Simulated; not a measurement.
Geometry relaxation, with input and output: C$_{2}$H$_{5}$NSi (part 2 of 2)

C$_{2}$H$_{5}$NSi; RKS PBE-D4/def2-SVP.

Geometry of the input (Å):
```
C  -0.6985  1.5630  -1.1304
Si 0.7592  -1.2294  0.2903
C  -0.1997  0.2339  -0.2198
N  -0.2777  -0.6201  1.2055
H  -0.3609  1.6739  -2.1521
H  -1.3974  2.2933  -0.7450
H  0.4776  -2.5560  -0.1307
H  2.1163  -1.0504  0.6680
H  -0.1699  -0.5768  2.2035
```

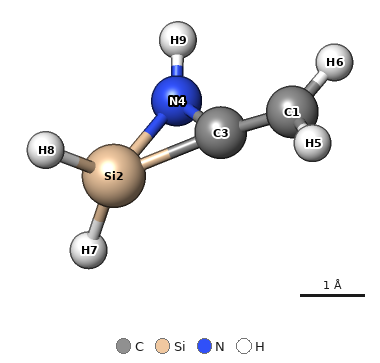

*The geometry at step 7 of the log (ball-and-stick view, seen at a tilt; atoms are numbered from 1 in the order of the input).*

```
mean field -11507.32222900 eV, -422.8862919724 hartree, gradient 2.2e-5 eV, S^2 0.000000; 1 other end points of the search recorded, 0 dependent functions left out
the calculation of the forces begins
reference -11507.32226343 eV, -422.8862932380 hartree; 19, 19 occupied and 66, 66 virtual orbitals, 974 factors
Total energy: -11507.49298095 eV, -422.8925669909 hartree
Atom 0 at    -0.625460     1.310302    -0.863175 Å, force     0.026546    -0.009753    -0.013476 eV/Å
Atom 1 at     0.850555    -1.259007     0.138145 Å, force     0.003853    -0.016161     0.000585 eV/Å
Atom 2 at    -0.191777     0.221894    -0.201874 Å, force    -0.002885    -0.000340     0.015092 eV/Å
Atom 3 at    -0.357249    -0.377341     1.052138 Å, force    -0.007740     0.028300     0.015613 eV/Å
Atom 4 at    -0.285412     1.509485    -1.888523 Å, force    -0.005659    -0.001714    -0.003433 eV/Å
Atom 5 at    -1.328242     2.021974    -0.400413 Å, force    -0.022802     0.018482     0.014137 eV/Å
Atom 6 at     0.511147    -2.663728    -0.256766 Å, force     0.002598    -0.001313     0.001478 eV/Å
Atom 7 at     2.303509    -1.096775     0.473411 Å, force     0.001794     0.000132    -0.001321 eV/Å
Atom 8 at    -0.627900     0.064587     1.936285 Å, force     0.004296    -0.017633    -0.028675 eV/Å
Dipole moment:     0.156830    -0.144801     0.257057 e Å
```

### Trajectory as extended XYZ (Å, eV, eV/Å), 12 frames, from step=1 to step=12
```
9
Properties=species:S:1:pos:R:3:forces:R:3 step=1 energy=-11503.03159
C    -0.6985    1.5630   -1.1304    1.8243  -5.8796   5.0802
Si    0.7592   -1.2294    0.2903    5.6172  -3.1072  -6.7130
C    -0.1997    0.2339   -0.2198   -1.5897   4.0955  -2.0475
N    -0.2777   -0.6201    1.2055   -7.0106   5.4343   3.2567
H    -0.3609    1.6739   -2.1521    0.5243  -0.5386  -0.5134
H    -1.3974    2.2933   -0.7450   -0.3908   0.2676   0.5773
H     0.4776   -2.5560   -0.1307    0.0072  -1.7007  -0.8600
H     2.1163   -1.0504    0.6680    1.9002   0.0916   0.1462
H    -0.1699   -0.5768    2.2035   -0.8821   1.3370   1.0736
9
Properties=species:S:1:pos:R:3:forces:R:3 step=2 energy=-11505.83078
C    -0.6676    1.4520   -1.0081    1.4325  -3.9578   2.7211
Si    0.7650   -1.2065    0.2181    2.7922  -1.8026  -3.0525
C    -0.1955    0.2792   -0.2565   -1.3604   2.5730  -0.2381
N    -0.3391   -0.5116    1.1453   -3.0792   2.9823   0.6576
H    -0.3266    1.5581   -2.0551    0.0990  -0.2625   0.2193
H    -1.3738    2.2170   -0.6521    0.0130  -0.1300   0.3489
H     0.4902   -2.5891   -0.1949    0.0514  -0.6175  -0.4593
H     2.1695   -1.0493    0.6264    0.7429   0.0357  -0.0888
H    -0.2729   -0.4183    2.1663   -0.6915   1.1792  -0.1083
9
Properties=species:S:1:pos:R:3:forces:R:3 step=3 energy=-11506.78037
C    -0.6364    1.3190   -0.8983   -1.8202   4.6543  -3.1612
Si    0.7786   -1.1970    0.1511    1.0605  -0.7331  -1.0370
C    -0.2098    0.3231   -0.2413    1.7497  -5.1042   4.4677
N    -0.3897   -0.4116    1.0737   -0.8178   1.0704  -0.1174
H    -0.3078    1.4844   -1.9584   -0.0079  -0.2990   0.5553
H    -1.3316    2.1338   -0.5808    0.1850  -0.5010   0.3198
H     0.5022   -2.6124   -0.2461    0.0121  -0.0832  -0.2324
H     2.2066   -1.0487    0.5897    0.1285   0.0383  -0.1713
H    -0.3628   -0.2592    2.0997   -0.4899   0.9576  -0.6235
9
Properties=species:S:1:pos:R:3:forces:R:3 step=4 energy=-11507.34317
C    -0.6353    1.3234   -0.8775    0.0165   0.4742  -0.5827
Si    0.8041   -1.2464    0.1689    0.5993  -0.3597  -0.6417
C    -0.1894    0.2605   -0.1926   -0.2630  -0.1235   0.4632
N    -0.4163   -0.3866    1.0480   -0.0442  -0.0735   1.0002
H    -0.3013    1.4737   -1.9227    0.0778  -0.1137   0.2289
H    -1.3372    2.1030   -0.5216    0.0652  -0.3082   0.2950
H     0.5229   -2.6457   -0.3028   -0.0342   0.0894   0.0391
H     2.2516   -1.0586    0.5432   -0.1042  -0.0241  -0.0177
H    -0.4500   -0.0919    2.0464   -0.3133   0.4391  -0.7844
9
Properties=species:S:1:pos:R:3:forces:R:3 step=5 energy=-11507.46379
C    -0.6197    1.3058   -0.8552   -0.1409   0.2453  -0.2635
Si    0.8186   -1.2731    0.1416    0.3050   0.1004  -0.0283
C    -0.1915    0.2240   -0.1895   -0.0334  -0.1172   0.2136
N    -0.3901   -0.3879    1.0621   -0.0631  -0.1131  -0.1113
H    -0.2417    1.5197   -1.8644    0.0040  -0.0784  -0.0497
H    -1.3919    1.9923   -0.4676    0.1088  -0.0034   0.1903
H     0.5025   -2.6626   -0.3246   -0.0130   0.0185   0.0919
H     2.2592   -1.0712    0.5226   -0.0479  -0.1132  -0.0611
H    -0.4962    0.0844    1.9641   -0.1195   0.0611   0.0181
9
Properties=species:S:1:pos:R:3:forces:R:3 step=6 energy=-11507.46934
C    -0.6373    1.2950   -0.8671   -0.0700   0.3882   0.3077
Si    0.8521   -1.2601    0.1332   -0.1347  -0.0158   0.0716
C    -0.1971    0.2116   -0.2008   -0.2084  -0.1096  -0.2354
N    -0.4067   -0.4096    1.0381    0.1746   0.2555   0.1681
H    -0.3095    1.4838   -1.8995    0.0260   0.0624   0.0607
H    -1.2854    2.0546   -0.3623    0.1504  -0.3848  -0.3078
H     0.5337   -2.6623   -0.2824    0.0114  -0.0161   0.0171
H     2.2900   -1.0794    0.5143    0.0222   0.0103  -0.0181
H    -0.5907    0.0977    1.9156    0.0286  -0.1901  -0.0639
9
Properties=species:S:1:pos:R:3:forces:R:3 step=7 energy=-11507.45536 accepted=F
C    -0.6021    1.3226   -0.8585   -0.0436  -0.1129  -0.0370
Si    0.8389   -1.2832    0.1316   -0.0071  -0.0141   0.0922
C    -0.2069    0.1841   -0.2546   -0.0946   0.2382   0.2493
N    -0.4063   -0.4051    1.0098    0.0831  -0.0166   0.0085
H    -0.2475    1.6276   -1.8513    0.0295  -0.1744  -0.0872
H    -1.3275    1.9898   -0.3676   -0.0021   0.0731   0.1069
H     0.5256   -2.7331   -0.0956    0.0395   0.0691  -0.1474
H     2.3025   -1.0419    0.3784   -0.0568  -0.0465   0.0687
H    -0.6274    0.0706    1.8969    0.0522  -0.0159  -0.2540
9
Properties=species:S:1:pos:R:3:forces:R:3 step=8 energy=-11507.48979
C    -0.6214    1.3098   -0.8622   -0.0410   0.0554   0.0435
Si    0.8405   -1.2678    0.1396   -0.0014   0.0021  -0.0085
C    -0.2043    0.2054   -0.2163   -0.0394   0.0174   0.0028
N    -0.3992   -0.3974    1.0368    0.0994  -0.0161  -0.0644
H    -0.2813    1.5311   -1.8838    0.0067  -0.0259   0.0229
H    -1.3200    2.0197   -0.3814    0.0448  -0.0539  -0.0516
H     0.5295   -2.6821   -0.2430   -0.0133   0.0089   0.0012
H     2.2893   -1.0757    0.4802   -0.0158   0.0014   0.0050
H    -0.5840    0.0884    1.9192   -0.0400   0.0107   0.0491
9
Properties=species:S:1:pos:R:3:forces:R:3 step=9 energy=-11507.49174
C    -0.6241    1.3108   -0.8600    0.0308  -0.0022  -0.0574
Si    0.8467   -1.2645    0.1395    0.0138  -0.0217  -0.0202
C    -0.1945    0.2134   -0.2122   -0.0349  -0.0362   0.1195
N    -0.3738   -0.3872    1.0439   -0.0069   0.0897   0.0017
H    -0.2825    1.5198   -1.8831   -0.0124   0.0102  -0.0030
H    -1.3281    2.0171   -0.3896   -0.0052   0.0073   0.0038
H     0.5169   -2.6739   -0.2522    0.0108   0.0253   0.0115
H     2.2979   -1.0872    0.4777   -0.0078  -0.0109  -0.0045
H    -0.6094    0.0831    1.9252    0.0119  -0.0614  -0.0515
9
Properties=species:S:1:pos:R:3:forces:R:3 step=10 energy=-11507.49176
C    -0.6253    1.3123   -0.8604    0.0234   0.0070  -0.0508
Si    0.8493   -1.2674    0.1413   -0.0403   0.0691  -0.0641
C    -0.1947    0.2167   -0.2105    0.0503  -0.0996   0.0434
N    -0.3695   -0.3845    1.0418   -0.0174   0.0459   0.0673
H    -0.2849    1.5215   -1.8838   -0.0091   0.0042  -0.0019
H    -1.3300    2.0185   -0.3905   -0.0055   0.0068   0.0048
H     0.5156   -2.6758   -0.2506    0.0121   0.0261   0.0161
H     2.3006   -1.0901    0.4787   -0.0120  -0.0141  -0.0009
H    -0.6119    0.0802    1.9231   -0.0016  -0.0452  -0.0139
9
Properties=species:S:1:pos:R:3:forces:R:3 step=11 energy=-11507.49261
C    -0.6240    1.3133   -0.8607    0.0221  -0.0165  -0.0510
Si    0.8499   -1.2619    0.1386   -0.0033  -0.0038  -0.0258
C    -0.1924    0.2203   -0.2065    0.0125  -0.0479   0.0427
N    -0.3639   -0.3817    1.0462   -0.0163   0.0580   0.0456
H    -0.2875    1.5148   -1.8868   -0.0003   0.0085  -0.0010
H    -1.3300    2.0204   -0.3959   -0.0186   0.0213   0.0188
H     0.5146   -2.6694   -0.2524    0.0029   0.0131   0.0018
H     2.3020   -1.0963    0.4772   -0.0026   0.0028  -0.0022
H    -0.6196    0.0720    1.9295    0.0037  -0.0354  -0.0288
9
Properties=species:S:1:pos:R:3:forces:R:3 step=12 energy=-11507.49295
C    -0.6255    1.3103   -0.8632    0.0265  -0.0098  -0.0135
Si    0.8506   -1.2590    0.1381    0.0039  -0.0162   0.0006
C    -0.1918    0.2219   -0.2019   -0.0029  -0.0003   0.0151
N    -0.3572   -0.3773    1.0521   -0.0077   0.0283   0.0156
H    -0.2854    1.5095   -1.8885   -0.0057  -0.0017  -0.0034
H    -1.3282    2.0220   -0.4004   -0.0228   0.0185   0.0141
H     0.5111   -2.6637   -0.2568    0.0026  -0.0013   0.0015
H     2.3035   -1.0968    0.4734    0.0018   0.0001  -0.0013
H    -0.6279    0.0646    1.9363    0.0043  -0.0176  -0.0287
```

### Results in brief

| quantity | value |
| --- | --- |
| outcome | converged |
| total energy | −11507.4930 eV |
| mean-field energy | −11507.3223 eV |
| dispersion energy | −0.1707 eV |
| SCF solution under orbital rotations | stable |
| largest force (length of the vector) at the end | 0.034 eV/Å |
| dipole moment | 1.60 D |
| wall time | 15 s (CPU time 27 s) |
| peak memory | 0.12 GiB |

Hardware: 2 threads of Arm Neoverse V2. The host was shared, and the program was a development build.
